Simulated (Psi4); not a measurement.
Si2NH6: molecular dynamics (part 1 of 2)

The run: molecular dynamics of Si2NH6, multiplicity 2. Method and program: PBE/6-31G, UKS (Psi4 1.11).

The geometry comes from this level: PBE0-D4/def2-TZVP.

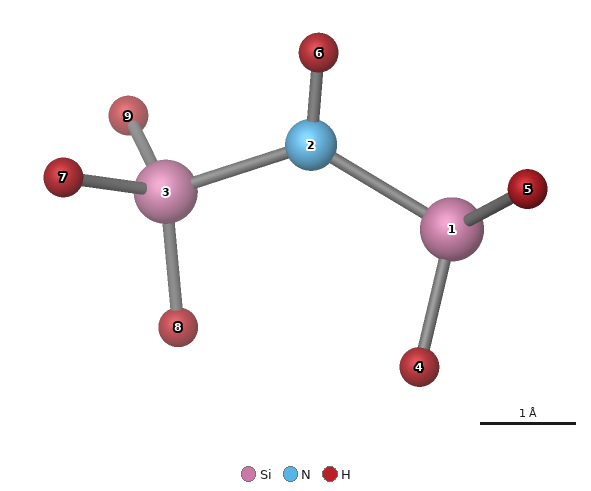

**Figure 1.** The starting structure (ball-and-stick view, seen at a tilt; atoms are numbered from 1 in the order of the input). Bond lengths as drawn: H–N 1.01 Å, H–Si 1.48 to 1.49 Å and N–Si 1.73 Å.

### The input (run.py)
```python
import numpy as np
from ase.calculators.psi4 import Psi4
from ase.io import read
from ase import units
from ase.md.velocitydistribution import MaxwellBoltzmannDistribution, Stationary
from ase.md.verlet import VelocityVerlet

atoms = read('h6nsi2.xyz')
calc = Psi4(atoms=atoms, method='pbe', basis='6-31G', memory='1600MB', num_threads=1, charge=0, multiplicity=2, label='psi4-calc', reference='uks')
atoms.calc = calc

MaxwellBoltzmannDistribution(atoms, temperature_K=600.0, rng=np.random.default_rng(953))
Stationary(atoms)
dyn = VelocityVerlet(atoms, 0.25 * units.fs)
def show():
    ep, ek = atoms.get_potential_energy(), atoms.get_kinetic_energy()
    print(f'step {dyn.nsteps:3d}  Epot {ep:14.6f}  Ekin {ek:9.6f}  Etot {ep + ek:14.6f} eV  T {atoms.get_temperature():7.1f} K')
dyn.attach(show)
dyn.run(15)
```

### File h6nsi2.xyz
```
9
H6NSi2
Si    -1.200900     0.925300    -0.948400
N      0.196900     0.625800     0.025200
Si     0.611700    -0.820500     0.880200
H     -1.616500    -0.372000    -1.554500
H     -0.842900     1.913400    -2.010900
H      0.764100     1.439300     0.222200
H      1.982600    -1.276500     0.525400
H     -0.378200    -1.853400     0.488500
H      0.571600    -0.627700     2.355400
```

Command:
```bash
python run.py
```

### What the program printed
```
gradient() will perform analytic gradient computation.

   => Loading Basis Set <=

    Name: 6-31G
    Role: ORBITAL
    Keyword: BASIS

         ---------------------------------------------------------
                                   SCF
                              UKS Reference
                        1 Threads,   1525 MiB Core
         ---------------------------------------------------------

  ==> Geometry <==

    Molecular point group: c1
    Full point group: C1

    Geometry (in Angstrom), charge = 0, multiplicity = 2:

       Center              X                  Y                   Z               Mass
    ------------   -----------------  -----------------  -----------------  -----------------
         SI          -1.032225115149     0.773447657648    -0.916847853012    27.976926534650
         N            0.373337627640     0.503341140616     0.023470947526    14.003074004430
         SI           0.785198585704    -0.961810944743     0.898884607645    27.976926534650
         H           -1.417269751145    -0.621015741338    -1.623581933348     1.007825032230
         H           -0.492930495673     1.835777851256    -2.040448448104     1.007825032230
         H            0.879984794733     1.340772101377     0.326653835590     1.007825032230
         H            2.175130107868    -1.506424903135     0.574792205851     1.007825032230
         H           -0.222052344052    -1.985455856454     0.505833048985     1.007825032230
         H            0.747237739443    -0.828342102794     2.429292134160     1.007825032230

  Running in c1 symmetry.

  Rotational constants: A =      0.86087  B =      0.10504  C =      0.09830 [cm^-1]
  Rotational constants: A =  25808.34989  B =   3149.04341  C =   2946.87382 [MHz]
  Nuclear repulsion =  146.080381932820984

  Charge       = 0
  Multiplicity = 2
  Electrons    = 41
  Nalpha       = 21
  Nbeta        = 20

  ==> Algorithm <==

  SCF Algorithm Type is DF.
  DIIS enabled.
  MOM disabled.
  Fractional occupation disabled.
  Guess Type is SAD.
  Energy threshold   = 1.00e-08
  Density threshold  = 1.00e-08
  Integral threshold = 1.00e-12

  ==> Primary Basis <==

  Basis Set: 6-31G
    Blend: 6-31G
    Number of shells: 31
    Number of basis functions: 47
    Number of Cartesian functions: 47
    Spherical Harmonics?: false
    Max angular momentum: 1

  ==> DFT Potential <==

   => LibXC <=

    Version 7.1.2

   => Composite Functional: PBE <=

    PBE GGA Exchange-Correlation Functional

    Deriv               =              1
    GGA                 =           TRUE
    Meta                =          FALSE

    Exchange Hybrid     =          FALSE
    MP2 Hybrid          =          FALSE

   => Exchange Functionals <=

    1.0000     XC_GGA_X_PBE

   => Correlation Functionals <=

    1.0000     XC_GGA_C_PBE

   => LibXC Density Thresholds  <==

    XC_GGA_C_PBE:  1.00E-12
    XC_GGA_X_PBE:  1.00E-15

   => Molecular Quadrature <=

    Radial Scheme          =       TREUTLER
    Pruning Scheme         =           NONE
    Nuclear Scheme         =       TREUTLER

    Blocking Scheme        =         OCTREE
    BS radius alpha        =              1
    Pruning alpha          =              1
    Radial Points          =             75
    Spherical Points       =            302
    Total Points           =         194548
    Total Blocks           =           1494
    Max Points             =            256
    Max Functions          =             46
    Weights Tolerance      =       1.00E-15

   => Loading Basis Set <=

    Name: (6-31G AUX)
    Role: JKFIT
    Keyword: DF_BASIS_SCF

  ==> Integral Setup <==

  DFHelper Memory: AOs need 0.010 GiB; user supplied 0.898 GiB.
  SCF_SUBTYPE=INCORE selected. In-core MEM_DF algorithm will be used.
  Using in-core AOs.

  ==> MemDFJK: Density-Fitted J/K Matrices <==

    J tasked:                   Yes
    K tasked:                    No
    wK tasked:                   No
    Memory [MiB]:               919
    Algorithm:                 Core
    Schwarz Cutoff:           1E-12
    Mask sparsity (%):       1.4486
    Fitting Condition:        1E-10

   => Auxiliary Basis Set <=

  Basis Set: (6-31G AUX)
    Blend: CC-PVDZ-JKFIT
    Number of shells: 150
    Number of basis functions: 491
    Number of Cartesian functions: 491
    Spherical Harmonics?: false
    Max angular momentum: 3

  Cached 100.0% of DFT collocation blocks in 0.220 [GiB].

  Minimum eigenvalue in the overlap matrix is 2.0007807069E-02.
  Reciprocal condition number of the overlap matrix is 4.3833746439E-03.
    Using symmetric orthogonalization.

  ==> Pre-Iterations <==

  SCF Guess: Superposition of Atomic Densities via on-the-fly atomic UHF (no occupation information).

   -------------------------
    Irrep   Nso     Nmo
   -------------------------
     A         47      47
   -------------------------
    Total      47      47
   -------------------------

  ==> Iterations <==

                           Total Energy        Delta E     RMS |[F,P]|

   @DF-UKS iter SAD:  -636.39355221904827   -6.36394e+02   0.00000e+00
   @DF-UKS iter   1:  -636.45587677047695   -6.23246e-02   1.85545e-02 ADIIS/DIIS
   @DF-UKS iter   2:  -634.45088906921524    2.00499e+00   3.78657e-02 ADIIS/DIIS
   @DF-UKS iter   3:  -636.80200409714007   -2.35112e+00   2.76062e-03 ADIIS/DIIS
   @DF-UKS iter   4:  -636.81052213526527   -8.51804e-03   1.66790e-03 ADIIS/DIIS
   @DF-UKS iter   5:  -636.81588188939236   -5.35975e-03   3.64841e-04 ADIIS/DIIS
   @DF-UKS iter   6:  -636.81612760509654   -2.45716e-04   1.08231e-04 ADIIS/DIIS
   @DF-UKS iter   7:  -636.81614193553571   -1.43304e-05   2.40477e-05 DIIS
   @DF-UKS iter   8:  -636.81614304100378   -1.10547e-06   4.90708e-06 DIIS
   @DF-UKS iter   9:  -636.81614308371388   -4.27101e-08   1.12760e-06 DIIS
   @DF-UKS iter  10:  -636.81614308631038   -2.59649e-09   3.96860e-07 DIIS
   @DF-UKS iter  11:  -636.81614308663166   -3.21279e-10   8.46710e-08 DIIS
   @DF-UKS iter  12:  -636.81614308664791   -1.62572e-11   1.38569e-08 DIIS
   @DF-UKS iter  13:  -636.81614308664814   -2.27374e-13   3.50647e-09 DIIS
  Energy and wave function converged.

  ==> Post-Iterations <==

   Electrons on quadrature grid:
      Nalpha   =   20.9999851243 ; deviation = -1.488e-05
      Nbeta    =   19.9999920372 ; deviation = -7.963e-06
      Ntotal   =   40.9999771616 ; deviation = -2.284e-05

   @Spin Contamination Metric:   8.063295549E-04
   @S^2 Expected:                7.500000000E-01
   @S^2 Observed:                7.508063296E-01
   @S   Expected:                5.000000000E-01
   @S   Observed:                5.000000000E-01

    Orbital Energies [Eh]
    ---------------------

    Alpha Occupied:

       1A    -65.438983     2A    -65.434971     3A    -14.008583
       4A     -5.089267     5A     -5.080739     6A     -3.500869
       7A     -3.499094     8A     -3.498692     9A     -3.492438
      10A     -3.491783    11A     -3.490537    12A     -0.790072
      13A     -0.511817    14A     -0.488794    15A     -0.401254
      16A     -0.347649    17A     -0.329126    18A     -0.314959
      19A     -0.292225    20A     -0.262023    21A     -0.160057

    Alpha Virtual:

      22A     -0.024212    23A      0.024489    24A      0.030668
      25A      0.049155    26A      0.062941    27A      0.065354
      28A      0.086472    29A      0.090315    30A      0.178981
      31A      0.192294    32A      0.201659    33A      0.221514
      34A      0.234224    35A      0.246438    36A      0.316015
      37A      0.339942    38A      0.701724    39A      0.765514
      40A      0.821702    41A      0.861316    42A      0.899794
      43A      0.911175    44A      0.943834    45A      0.957084
      46A      0.977105    47A      1.180952

    Beta Occupied:

       1A    -65.439016     2A    -65.432917     3A    -14.005008
       4A     -5.089313     5A     -5.078127     6A     -3.500948
       7A     -3.499134     8A     -3.498736     9A     -3.490443
      10A     -3.488626    11A     -3.486324    12A     -0.782345
      13A     -0.509847    14A     -0.481054    15A     -0.395746
      16A     -0.339901    17A     -0.324662    18A     -0.313701
      19A     -0.282181    20A     -0.244714

    Beta Virtual:

      21A     -0.116306    22A     -0.017780    23A      0.035473
      24A      0.041147    25A      0.053584    26A      0.068304
      27A      0.068946    28A      0.092236    29A      0.096774
      30A      0.182563    31A      0.196517    32A      0.205125
      33A      0.227030    34A      0.246677    35A      0.266748
      36A      0.319428    37A      0.349563    38A      0.714418
      39A      0.770331    40A      0.828687    41A      0.863591
      42A      0.905918    43A      0.914845    44A      0.948112
      45A      0.962327    46A      0.981305    47A      1.188555

    Final Occupation by Irrep:
              A
    DOCC [    20 ]
    SOCC [     1 ]
    NA   [    21 ]
    NB   [    20 ]

  @DF-UKS Final Energy:  -636.81614308664814

   => Energetics <=

    Nuclear Repulsion Energy =            146.0803819328209840
    One-Electron Energy =               -1170.3474637171441373
    Two-Electron Energy =                 437.9492278792760089
    DFT Exchange-Correlation Energy =     -50.4982891816009811
    Empirical Dispersion Energy =           0.0000000000000000
    VV10 Nonlocal Energy =                  0.0000000000000000
    Total Energy =                       -636.8161430866481396

  UHF NO Occupations:
  HONO-2 :   19  A 1.9999591
  HONO-1 :   20  A 1.9997169
  HONO-0 :   21  A 1.0000000
  LUNO+0 :   22  A 0.0002831
  LUNO+1 :   23  A 0.0000409
  LUNO+2 :   24  A 0.0000316
  LUNO+3 :   25  A 0.0000245

Computation Completed

Properties will be evaluated at   0.000000,   0.000000,   0.000000 [a0]

Properties computed using the SCF density matrix

 Multipole Moments:

 ------------------------------------------------------------------------------------
     Multipole            Electronic (a.u.)      Nuclear  (a.u.)        Total (a.u.)
 ------------------------------------------------------------------------------------

 L = 1.  Multiply by 2.5417464519 to convert [e a0] to [Debye]
 Dipole X            :         -1.2231285            1.5591980            0.3360694
 Dipole Y            :          1.7970671           -1.6599103            0.1371568
 Dipole Z            :          0.2312479            0.1612920            0.3925399
 Magnitude           :                                                    0.5346421

 ------------------------------------------------------------------------------------

	total time  =          4 seconds =       0.07 minutes

         ------------------------------------------------------------
                                   SCF GRAD
         ------------------------------------------------------------

  ==> Geometry <==

    Molecular point group: c1
    Full point group: C1

    Geometry (in Angstrom), charge = 0, multiplicity = 2:

       Center              X                  Y                   Z               Mass
    ------------   -----------------  -----------------  -----------------  -----------------
         SI          -1.032225115149     0.773447657648    -0.916847853012    27.976926534650
         N            0.373337627640     0.503341140616     0.023470947526    14.003074004430
         SI           0.785198585704    -0.961810944743     0.898884607645    27.976926534650
         H           -1.417269751145    -0.621015741338    -1.623581933348     1.007825032230
         H           -0.492930495673     1.835777851256    -2.040448448104     1.007825032230
         H            0.879984794733     1.340772101377     0.326653835590     1.007825032230
         H            2.175130107868    -1.506424903135     0.574792205851     1.007825032230
         H           -0.222052344052    -1.985455856454     0.505833048985     1.007825032230
         H            0.747237739443    -0.828342102794     2.429292134160     1.007825032230

  Nuclear repulsion =  146.080381932820984

  ==> Basis Set <==

  Basis Set: 6-31G
    Blend: 6-31G
    Number of shells: 31
    Number of basis functions: 47
    Number of Cartesian functions: 47
    Spherical Harmonics?: false
    Max angular momentum: 1

  ==> DFJKGrad: Density-Fitted SCF Gradients <==

    Gradient:                    1
    J tasked:                  Yes
    K tasked:                   No
    wK tasked:                  No
    Integrals threads:           1
    Memory [MiB]:             1144
    Schwarz Cutoff:          1E-12
    Fitting Condition:       1E-10

   => Auxiliary Basis Set <=

  Basis Set: (6-31G AUX)
    Blend: CC-PVDZ-JKFIT
    Number of shells: 150
    Number of basis functions: 491
    Number of Cartesian functions: 491
    Spherical Harmonics?: false
    Max angular momentum: 3

  ==> DFT Potential <==

   => LibXC <=

    Version 7.1.2

   => Composite Functional: PBE <=

    PBE GGA Exchange-Correlation Functional

    Deriv               =              1
    GGA                 =           TRUE
    Meta                =          FALSE

    Exchange Hybrid     =          FALSE
    MP2 Hybrid          =          FALSE

   => Exchange Functionals <=

    1.0000     XC_GGA_X_PBE

   => Correlation Functionals <=

    1.0000     XC_GGA_C_PBE

   => LibXC Density Thresholds  <==

    XC_GGA_C_PBE:  1.00E-12
    XC_GGA_X_PBE:  1.00E-15

   => Molecular Quadrature <=

    Radial Scheme          =       TREUTLER
    Pruning Scheme         =           NONE
    Nuclear Scheme         =       TREUTLER

    Blocking Scheme        =         OCTREE
    BS radius alpha        =              1
    Pruning alpha          =              1
    Radial Points          =             75
    Spherical Points       =            302
    Total Points           =         194548
    Total Blocks           =           1494
    Max Points             =            256
    Max Functions          =             46
    Weights Tolerance      =       1.00E-15

  -Total Gradient:
     Atom            X                  Y                   Z
    ------   -----------------  -----------------  -----------------
       1        0.030509039969    -0.009186248431     0.054041766916
       2       -0.029540800700    -0.009163226820    -0.026411854449
       3       -0.013380358244     0.022183388732    -0.018013995717
       4       -0.005484804368    -0.016911465426    -0.008734855034
       5        0.011822865043     0.014076964214    -0.013837417048
       6       -0.001770434976    -0.000318552157     0.004562945395
       7        0.002233255726    -0.003087800138     0.001017494715
       8        0.004966309332     0.004939852527     0.002346726731
       9        0.000654511269    -0.002492493345     0.005128004444

	total time  =          1 seconds =       0.02 minutes
```

The Psi4 run behind this (9 atoms in its input) took 84 s of wall time on one thread of Intel Xeon 6975P-C (Granite Rapids). The host was shared with other jobs.
